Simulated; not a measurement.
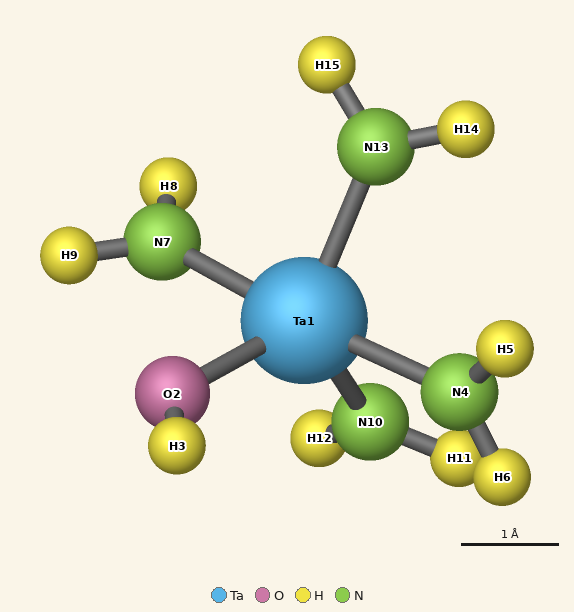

Figure 1. The input geometry (ball-and-stick view, seen at a tilt; atoms are numbered from 1 in the order of the input). Sticks mark near contacts.

## Run report: TaN$_{4}$H$_{9}$O, molecular dynamics (part 1 of 2)

TaN$_{4}$H$_{9}$O, computed with RHF/def2-SVP.

It belongs to a series of runs on one base structure; here: dynamics from the start. Figures and captions count atoms from 1; the log counts them from 0 in places.

### Input
```yaml
crystal:
  periodic: [false, false, false]
  atoms:
    - { symbol: Ta, position_ang: [-0.002024, -0.036775, -0.011792] }
    - { symbol: O, position_ang: [1.923643, -0.056756, -0.096512] }
    - { symbol: H, position_ang: [2.581967, -0.063328, 0.578272] }
    - { symbol: "N", position_ang: [-0.174958, -0.042223, 2.034873] }
    - { symbol: H, position_ang: [-0.229659, -0.857433, 2.619319] }
    - { symbol: H, position_ang: [-0.203272, 0.770855, 2.624263] }
    - { symbol: "N", position_ang: [-0.011596, -0.037346, -2.042219] }
    - { symbol: H, position_ang: [-0.789863, -0.033708, -2.676935] }
    - { symbol: H, position_ang: [0.84487, -0.044938, -2.569056] }
    - { symbol: "N", position_ang: [-0.961892, 1.72314, 0.057715] }
    - { symbol: H, position_ang: [-1.480694, 2.070192, 0.841705] }
    - { symbol: H, position_ang: [-1.026148, 2.352039, -0.720139] }
    - { symbol: "N", position_ang: [-1.008775, -1.771103, 0.049462] }
    - { symbol: H, position_ang: [-1.53642, -2.107978, 0.831961] }
    - { symbol: H, position_ang: [-1.088079, -2.395439, -0.730618] }
basis:
  gaussian: { orbitals: def2-SVP }
hamiltonian:
  xc: hf
md:
  timestep: 0.5
  n_steps: 100
  ensemble: nvt_langevin
  temperature: 1000.0
  initial_velocities: maxwell_boltzmann
  seed: 518804
  friction: 0.05
```

Launched with:
```bash
dft run input.yaml --threads 2 --pin off --max-ram 3072MiB --backend cpu --events-out ev --progress --plain --runs-dir out
```

### Output
```
Engine: dft, aarch64-unknown-linux-gnu
Functional definition: HF
  exchange = exact_x
  correlation = 0
1624 factors; integrals over basis functions are off by at most 3.7e-4 eV
mean field evaluation 1: about -9628.4664 eV, gradient 7.0e1 eV
mean field evaluation 2: about -9628.6692 eV, gradient 7.1e1 eV
mean field evaluation 4: about -9638.5070 eV, gradient 5.3e0 eV
mean field evaluation 8: about -9638.6172 eV, gradient 4.3e-1 eV
mean field -9638.61776135 eV, -354.2126694400 hartree, gradient 4.1e-5 eV, S^2 0.000000; 0 other end points of the search recorded, 0 dependent functions left out
the calculation of the forces begins
reference -9638.61776135 eV, -354.2126694400 hartree; 29, 29 occupied and 118, 118 virtual orbitals, 1624 factors
md step     0: t =     0.00 fs  T =   933.3 K  F+E_penalty+E_count = -9638.61776135 eV  E_kin = 1.809640 eV  (39 SCF iters)
these checks for a lower state are left out or cut short: starts, cluster_reference, orbital_swaps, neighbouring_geometries, increment
1624 factors; integrals over basis functions are off by at most 3.7e-4 eV
mean field evaluation 16: about -9638.5725 eV, gradient 1.1e0 eV
mean field -9638.57559625 eV, -354.2111199008 hartree, gradient 7.7e-6 eV, S^2 0.000000; 0 other end points of the search recorded, 0 dependent functions left out
the calculation of the forces begins
reference -9638.57559625 eV, -354.2111199008 hartree; 29, 29 occupied and 118, 118 virtual orbitals, 1624 factors
md step     1: t =     0.50 fs  T =   925.5 K  F+E_penalty+E_count = -9638.57559625 eV  E_kin = 1.794539 eV  (40 SCF iters)
[... from here on the SCF iterations and repeated set-up lines of each step are left out, up to the last step ...]
md step     2: t =     1.00 fs  T =   857.1 K  F+E_penalty+E_count = -9638.45594889 eV  E_kin = 1.661826 eV  (40 SCF iters)
md step     3: t =     1.50 fs  T =   802.7 K  F+E_penalty+E_count = -9638.31281721 eV  E_kin = 1.556297 eV  (40 SCF iters)
md step     4: t =     2.00 fs  T =   750.7 K  F+E_penalty+E_count = -9638.22500901 eV  E_kin = 1.455514 eV  (41 SCF iters)
md step     5: t =     2.50 fs  T =   791.0 K  F+E_penalty+E_count = -9638.20690221 eV  E_kin = 1.533629 eV  (40 SCF iters)
md step     6: t =     3.00 fs  T =   875.0 K  F+E_penalty+E_count = -9638.24433647 eV  E_kin = 1.696558 eV  (40 SCF iters)
md step     7: t =     3.50 fs  T =   935.4 K  F+E_penalty+E_count = -9638.28586004 eV  E_kin = 1.813633 eV  (40 SCF iters)
md step     8: t =     4.00 fs  T =   857.4 K  F+E_penalty+E_count = -9638.27271653 eV  E_kin = 1.662452 eV  (40 SCF iters)
md step     9: t =     4.50 fs  T =   869.6 K  F+E_penalty+E_count = -9638.20181720 eV  E_kin = 1.686033 eV  (40 SCF iters)
md step    10: t =     5.00 fs  T =   911.6 K  F+E_penalty+E_count = -9638.07689475 eV  E_kin = 1.767561 eV  (40 SCF iters)
md step    11: t =     5.50 fs  T =   803.3 K  F+E_penalty+E_count = -9637.86875047 eV  E_kin = 1.557513 eV  (40 SCF iters)
md step    12: t =     6.00 fs  T =   699.9 K  F+E_penalty+E_count = -9637.62108247 eV  E_kin = 1.357060 eV  (40 SCF iters)
md step    13: t =     6.50 fs  T =   661.9 K  F+E_penalty+E_count = -9637.45587354 eV  E_kin = 1.283312 eV  (40 SCF iters)
md step    14: t =     7.00 fs  T =   684.9 K  F+E_penalty+E_count = -9637.44887501 eV  E_kin = 1.327870 eV  (40 SCF iters)
md step    15: t =     7.50 fs  T =   821.1 K  F+E_penalty+E_count = -9637.54043956 eV  E_kin = 1.592120 eV  (40 SCF iters)
md step    16: t =     8.00 fs  T =   864.3 K  F+E_penalty+E_count = -9637.61224413 eV  E_kin = 1.675785 eV  (39 SCF iters)
md step    17: t =     8.50 fs  T =   941.5 K  F+E_penalty+E_count = -9637.62542630 eV  E_kin = 1.825385 eV  (39 SCF iters)
md step    18: t =     9.00 fs  T =   940.1 K  F+E_penalty+E_count = -9637.55815050 eV  E_kin = 1.822718 eV  (39 SCF iters)
md step    19: t =     9.50 fs  T =   856.5 K  F+E_penalty+E_count = -9637.43916127 eV  E_kin = 1.660714 eV  (41 SCF iters)
md step    20: t =    10.00 fs  T =   693.7 K  F+E_penalty+E_count = -9637.31105291 eV  E_kin = 1.344996 eV  (39 SCF iters)
md step    21: t =    10.50 fs  T =   709.0 K  F+E_penalty+E_count = -9637.19604261 eV  E_kin = 1.374752 eV  (39 SCF iters)
md step    22: t =    11.00 fs  T =   718.8 K  F+E_penalty+E_count = -9637.11479970 eV  E_kin = 1.393751 eV  (39 SCF iters)
md step    23: t =    11.50 fs  T =   798.6 K  F+E_penalty+E_count = -9637.09716573 eV  E_kin = 1.548403 eV  (39 SCF iters)
md step    24: t =    12.00 fs  T =   782.1 K  F+E_penalty+E_count = -9637.13183065 eV  E_kin = 1.516501 eV  (39 SCF iters)
md step    25: t =    12.50 fs  T =   752.5 K  F+E_penalty+E_count = -9637.17886860 eV  E_kin = 1.458959 eV  (40 SCF iters)
md step    26: t =    13.00 fs  T =   843.3 K  F+E_penalty+E_count = -9637.21483995 eV  E_kin = 1.635023 eV  (39 SCF iters)
md step    27: t =    13.50 fs  T =   812.9 K  F+E_penalty+E_count = -9637.22959833 eV  E_kin = 1.576097 eV  (39 SCF iters)
md step    28: t =    14.00 fs  T =   775.2 K  F+E_penalty+E_count = -9637.20171992 eV  E_kin = 1.503057 eV  (39 SCF iters)
md step    29: t =    14.50 fs  T =   738.5 K  F+E_penalty+E_count = -9637.13848925 eV  E_kin = 1.431901 eV  (39 SCF iters)
md step    30: t =    15.00 fs  T =   719.1 K  F+E_penalty+E_count = -9637.10317890 eV  E_kin = 1.394357 eV  (40 SCF iters)
md step    31: t =    15.50 fs  T =   828.4 K  F+E_penalty+E_count = -9637.11345533 eV  E_kin = 1.606193 eV  (40 SCF iters)
md step    32: t =    16.00 fs  T =   810.0 K  F+E_penalty+E_count = -9637.12695139 eV  E_kin = 1.570578 eV  (40 SCF iters)
md step    33: t =    16.50 fs  T =   810.4 K  F+E_penalty+E_count = -9637.13521992 eV  E_kin = 1.571333 eV  (40 SCF iters)
md step    34: t =    17.00 fs  T =   791.1 K  F+E_penalty+E_count = -9637.12876601 eV  E_kin = 1.533791 eV  (39 SCF iters)
md step    35: t =    17.50 fs  T =   793.0 K  F+E_penalty+E_count = -9637.10617103 eV  E_kin = 1.537595 eV  (40 SCF iters)
md step    36: t =    18.00 fs  T =   725.5 K  F+E_penalty+E_count = -9637.08023456 eV  E_kin = 1.406578 eV  (40 SCF iters)
md step    37: t =    18.50 fs  T =   770.1 K  F+E_penalty+E_count = -9637.07867753 eV  E_kin = 1.493121 eV  (40 SCF iters)
md step    38: t =    19.00 fs  T =   783.6 K  F+E_penalty+E_count = -9637.09594272 eV  E_kin = 1.519419 eV  (40 SCF iters)
md step    39: t =    19.50 fs  T =   894.4 K  F+E_penalty+E_count = -9637.12684863 eV  E_kin = 1.734248 eV  (40 SCF iters)
md step    40: t =    20.00 fs  T =   845.1 K  F+E_penalty+E_count = -9637.12254720 eV  E_kin = 1.638583 eV  (41 SCF iters)
md step    41: t =    20.50 fs  T =   847.7 K  F+E_penalty+E_count = -9637.07945627 eV  E_kin = 1.643572 eV  (40 SCF iters)
md step    42: t =    21.00 fs  T =   828.0 K  F+E_penalty+E_count = -9637.03325483 eV  E_kin = 1.605368 eV  (40 SCF iters)
md step    43: t =    21.50 fs  T =   811.4 K  F+E_penalty+E_count = -9637.03442835 eV  E_kin = 1.573214 eV  (41 SCF iters)
md step    44: t =    22.00 fs  T =   935.6 K  F+E_penalty+E_count = -9637.08707038 eV  E_kin = 1.814125 eV  (40 SCF iters)
md step    45: t =    22.50 fs  T =   916.7 K  F+E_penalty+E_count = -9637.12908876 eV  E_kin = 1.777394 eV  (40 SCF iters)
md step    46: t =    23.00 fs  T =   912.7 K  F+E_penalty+E_count = -9637.16317683 eV  E_kin = 1.769539 eV  (41 SCF iters)
md step    47: t =    23.50 fs  T =   926.0 K  F+E_penalty+E_count = -9637.22387586 eV  E_kin = 1.795450 eV  (41 SCF iters)
md step    48: t =    24.00 fs  T =  1000.9 K  F+E_penalty+E_count = -9637.29001709 eV  E_kin = 1.940698 eV  (40 SCF iters)
md step    49: t =    24.50 fs  T =   957.3 K  F+E_penalty+E_count = -9637.31994270 eV  E_kin = 1.856117 eV  (40 SCF iters)
md step    50: t =    25.00 fs  T =  1017.6 K  F+E_penalty+E_count = -9637.29418980 eV  E_kin = 1.972971 eV  (40 SCF iters)
md step    51: t =    25.50 fs  T =  1002.7 K  F+E_penalty+E_count = -9637.22456637 eV  E_kin = 1.944107 eV  (40 SCF iters)
md step    52: t =    26.00 fs  T =   964.8 K  F+E_penalty+E_count = -9637.13717814 eV  E_kin = 1.870556 eV  (40 SCF iters)
md step    53: t =    26.50 fs  T =   888.9 K  F+E_penalty+E_count = -9637.08452886 eV  E_kin = 1.723441 eV  (41 SCF iters)
md step    54: t =    27.00 fs  T =   909.1 K  F+E_penalty+E_count = -9637.05566935 eV  E_kin = 1.762578 eV  (41 SCF iters)
md step    55: t =    27.50 fs  T =   854.3 K  F+E_penalty+E_count = -9637.01107740 eV  E_kin = 1.656348 eV  (40 SCF iters)
md step    56: t =    28.00 fs  T =   787.4 K  F+E_penalty+E_count = -9636.97399572 eV  E_kin = 1.526663 eV  (40 SCF iters)
md step    57: t =    28.50 fs  T =   881.6 K  F+E_penalty+E_count = -9636.97164701 eV  E_kin = 1.709314 eV  (40 SCF iters)
md step    58: t =    29.00 fs  T =   791.8 K  F+E_penalty+E_count = -9637.01718512 eV  E_kin = 1.535265 eV  (41 SCF iters)
md step    59: t =    29.50 fs  T =   793.0 K  F+E_penalty+E_count = -9637.07779104 eV  E_kin = 1.537476 eV  (41 SCF iters)
md step    60: t =    30.00 fs  T =   798.9 K  F+E_penalty+E_count = -9637.12425204 eV  E_kin = 1.548909 eV  (41 SCF iters)
md step    61: t =    30.50 fs  T =   880.8 K  F+E_penalty+E_count = -9637.14120397 eV  E_kin = 1.707843 eV  (47 SCF iters)
md step    62: t =    31.00 fs  T =   828.1 K  F+E_penalty+E_count = -9637.14436415 eV  E_kin = 1.605558 eV  (41 SCF iters)
md step    63: t =    31.50 fs  T =   903.9 K  F+E_penalty+E_count = -9637.17183290 eV  E_kin = 1.752530 eV  (40 SCF iters)
md step    64: t =    32.00 fs  T =   780.7 K  F+E_penalty+E_count = -9637.20658997 eV  E_kin = 1.513660 eV  (41 SCF iters)
md step    65: t =    32.50 fs  T =   848.0 K  F+E_penalty+E_count = -9637.24288462 eV  E_kin = 1.644130 eV  (41 SCF iters)
md step    66: t =    33.00 fs  T =   781.8 K  F+E_penalty+E_count = -9637.25597599 eV  E_kin = 1.515784 eV  (40 SCF iters)
md step    67: t =    33.50 fs  T =   686.4 K  F+E_penalty+E_count = -9637.24689727 eV  E_kin = 1.330841 eV  (41 SCF iters)
md step    68: t =    34.00 fs  T =   625.0 K  F+E_penalty+E_count = -9637.23647569 eV  E_kin = 1.211760 eV  (41 SCF iters)
md step    69: t =    34.50 fs  T =   664.2 K  F+E_penalty+E_count = -9637.24883542 eV  E_kin = 1.287856 eV  (41 SCF iters)
md step    70: t =    35.00 fs  T =   682.3 K  F+E_penalty+E_count = -9637.26355117 eV  E_kin = 1.323006 eV  (41 SCF iters)
md step    71: t =    35.50 fs  T =   670.5 K  F+E_penalty+E_count = -9637.24189686 eV  E_kin = 1.300060 eV  (41 SCF iters)
md step    72: t =    36.00 fs  T =   568.8 K  F+E_penalty+E_count = -9637.18662039 eV  E_kin = 1.102875 eV  (40 SCF iters)
md step    73: t =    36.50 fs  T =   515.3 K  F+E_penalty+E_count = -9637.11837211 eV  E_kin = 0.999078 eV  (41 SCF iters)
md step    74: t =    37.00 fs  T =   467.2 K  F+E_penalty+E_count = -9637.08082729 eV  E_kin = 0.905909 eV  (41 SCF iters)
md step    75: t =    37.50 fs  T =   462.4 K  F+E_penalty+E_count = -9637.10607078 eV  E_kin = 0.896619 eV  (41 SCF iters)
md step    76: t =    38.00 fs  T =   495.7 K  F+E_penalty+E_count = -9637.18056901 eV  E_kin = 0.961168 eV  (40 SCF iters)
md step    77: t =    38.50 fs  T =   584.6 K  F+E_penalty+E_count = -9637.23524127 eV  E_kin = 1.133428 eV  (41 SCF iters)
md step    78: t =    39.00 fs  T =   631.4 K  F+E_penalty+E_count = -9637.22695199 eV  E_kin = 1.224246 eV  (41 SCF iters)
md step    79: t =    39.50 fs  T =   686.2 K  F+E_penalty+E_count = -9637.16431448 eV  E_kin = 1.330546 eV  (41 SCF iters)
md step    80: t =    40.00 fs  T =   696.6 K  F+E_penalty+E_count = -9637.10469369 eV  E_kin = 1.350650 eV  (40 SCF iters)
md step    81: t =    40.50 fs  T =   674.4 K  F+E_penalty+E_count = -9637.09909624 eV  E_kin = 1.307535 eV  (40 SCF iters)
md step    82: t =    41.00 fs  T =   675.0 K  F+E_penalty+E_count = -9637.15790764 eV  E_kin = 1.308828 eV  (40 SCF iters)
md step    83: t =    41.50 fs  T =   849.8 K  F+E_penalty+E_count = -9637.25474299 eV  E_kin = 1.647670 eV  (40 SCF iters)
md step    84: t =    42.00 fs  T =   857.3 K  F+E_penalty+E_count = -9637.30657188 eV  E_kin = 1.662159 eV  (40 SCF iters)
md step    85: t =    42.50 fs  T =   837.7 K  F+E_penalty+E_count = -9637.29201760 eV  E_kin = 1.624311 eV  (41 SCF iters)
md step    86: t =    43.00 fs  T =   825.4 K  F+E_penalty+E_count = -9637.22013476 eV  E_kin = 1.600429 eV  (40 SCF iters)
md step    87: t =    43.50 fs  T =   705.5 K  F+E_penalty+E_count = -9637.12608234 eV  E_kin = 1.367966 eV  (40 SCF iters)
md step    88: t =    44.00 fs  T =   683.2 K  F+E_penalty+E_count = -9637.01279936 eV  E_kin = 1.324653 eV  (40 SCF iters)
md step    89: t =    44.50 fs  T =   612.7 K  F+E_penalty+E_count = -9636.87530342 eV  E_kin = 1.187930 eV  (40 SCF iters)
md step    90: t =    45.00 fs  T =   566.5 K  F+E_penalty+E_count = -9636.76679444 eV  E_kin = 1.098338 eV  (40 SCF iters)
md step    91: t =    45.50 fs  T =   556.8 K  F+E_penalty+E_count = -9636.73536903 eV  E_kin = 1.079651 eV  (40 SCF iters)
md step    92: t =    46.00 fs  T =   534.0 K  F+E_penalty+E_count = -9636.78522787 eV  E_kin = 1.035323 eV  (40 SCF iters)
md step    93: t =    46.50 fs  T =   606.0 K  F+E_penalty+E_count = -9636.87736697 eV  E_kin = 1.174938 eV  (40 SCF iters)
md step    94: t =    47.00 fs  T =   743.6 K  F+E_penalty+E_count = -9636.98562562 eV  E_kin = 1.441686 eV  (40 SCF iters)
md step    95: t =    47.50 fs  T =   774.2 K  F+E_penalty+E_count = -9637.07529601 eV  E_kin = 1.501144 eV  (40 SCF iters)
md step    96: t =    48.00 fs  T =   781.4 K  F+E_penalty+E_count = -9637.11498938 eV  E_kin = 1.515036 eV  (40 SCF iters)
md step    97: t =    48.50 fs  T =   687.1 K  F+E_penalty+E_count = -9637.09872259 eV  E_kin = 1.332216 eV  (40 SCF iters)
md step    98: t =    49.00 fs  T =   746.6 K  F+E_penalty+E_count = -9637.03805087 eV  E_kin = 1.447610 eV  (40 SCF iters)
md step    99: t =    49.50 fs  T =   656.1 K  F+E_penalty+E_count = -9636.98605128 eV  E_kin = 1.272104 eV  (40 SCF iters)
these checks for a lower state are left out or cut short: starts, cluster_reference, orbital_swaps, neighbouring_geometries, increment
1624 factors; integrals over basis functions are off by at most 4.8e-4 eV
mean field -9637.03727025 eV, -354.1545874630 hartree, gradient 7.5e-6 eV, S^2 0.000000; 0 other end points of the search recorded, 0 dependent functions left out
the calculation of the forces begins
reference -9637.03727025 eV, -354.1545874630 hartree; 29, 29 occupied and 118, 118 virtual orbitals, 1624 factors
1624 factors; integrals over basis functions are off by at most 4.8e-4 eV
mean field evaluation 992: about -9637.0373 eV, gradient 3.5e-3 eV
mean field -9637.03727025 eV, -354.1545874630 hartree, gradient 7.5e-6 eV, S^2 0.000000; 1 other end points of the search recorded, 0 dependent functions left out
the calculation of the forces begins
reference -9637.03727025 eV, -354.1545874630 hartree; 29, 29 occupied and 118, 118 virtual orbitals, 1624 factors
md step   100: t =    50.00 fs  T =   685.3 K  F+E_penalty+E_count = -9637.03727025 eV  E_kin = 1.328824 eV  (41 SCF iters)
```

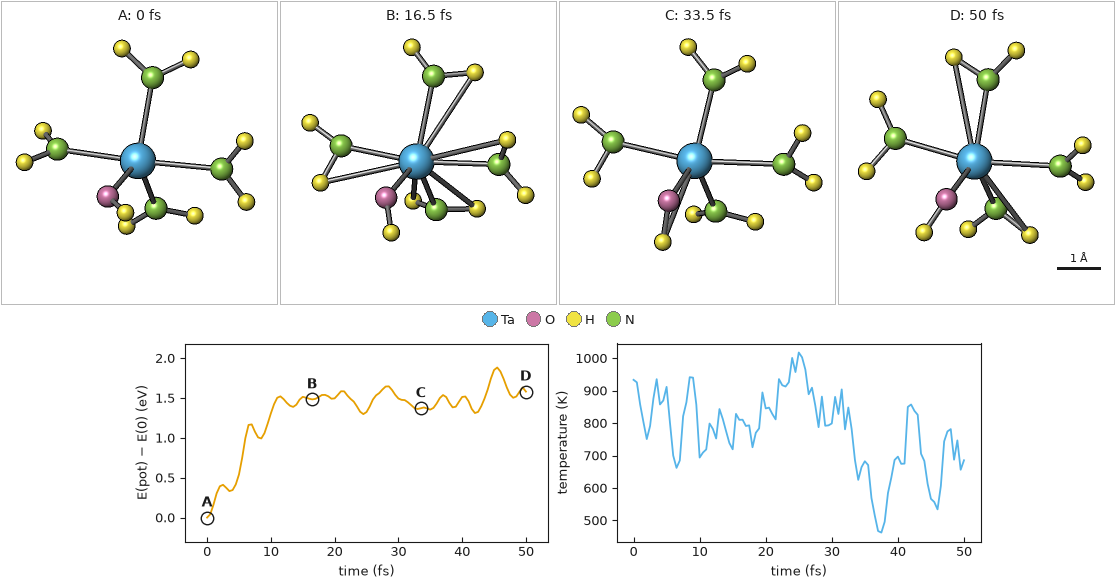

Figure 2. Frames of the molecular dynamics (ball-and-stick, seen at a tilt) above the curves, on which the letters mark them. The trajectory kept here has 101 frames over 50 fs. The temperature starts at 933 K, ranges from 462 to 1018 K and averages 730 K over the second half. The potential energy ends 1.580 eV above its first value. After an unweighted best fit of the last frame on the first, the root-mean-square displacement is 0.53 Å, and H8 has moved furthest (1.04 Å).

```
Total energy: -9637.03727025 eV, -354.1545874630 hartree
Atom 0 at     0.037854     0.034629    -0.061463 Å, force     2.385264    -2.050909     1.881818 eV/Å
Atom 1 at     2.014037     0.078353     0.060085 Å, force    -0.927151     0.770474    -0.267313 eV/Å
Atom 2 at     2.535308     0.803596    -0.268260 Å, force     0.042398    -0.452472     0.226396 eV/Å
Atom 3 at    -0.300485    -0.176838     2.001949 Å, force     0.214677     4.830613    -4.794631 eV/Å
Atom 4 at    -0.272347    -0.888561     2.566536 Å, force     0.553699    -5.274235     3.744653 eV/Å
Atom 5 at    -0.939805     0.461263     2.408568 Å, force    -0.502589     0.552731     0.262717 eV/Å
Atom 6 at     0.082298    -0.114519    -2.088627 Å, force     0.340761     0.803560    -0.267790 eV/Å
Atom 7 at    -0.242018    -0.860371    -2.703567 Å, force     0.386303     1.045737     0.096799 eV/Å
Atom 8 at     0.704492     0.584678    -2.540061 Å, force    -0.897026    -1.365560     0.001052 eV/Å
Atom 9 at    -0.909332     1.699969     0.158802 Å, force    -0.154341     2.052833     2.059797 eV/Å
Atom 10 at    -0.818666     2.148355     1.090123 Å, force    -0.412877    -0.632671    -1.236165 eV/Å
Atom 11 at    -0.879088     2.410008    -0.514923 Å, force    -0.399444     0.984326    -1.121832 eV/Å
Atom 12 at    -0.921342    -1.677188    -0.182971 Å, force    -0.817603    -3.424085     1.634157 eV/Å
Atom 13 at    -1.101716    -2.527404     0.434566 Å, force     0.297198     2.671974    -0.887426 eV/Å
```

Timing: the run behind this (15 atoms in its input) took 5.7 min of wall time on 2 threads of Arm Neoverse V2, with a peak memory of 0.41 GiB. The host was shared with other jobs. The program was a development build.
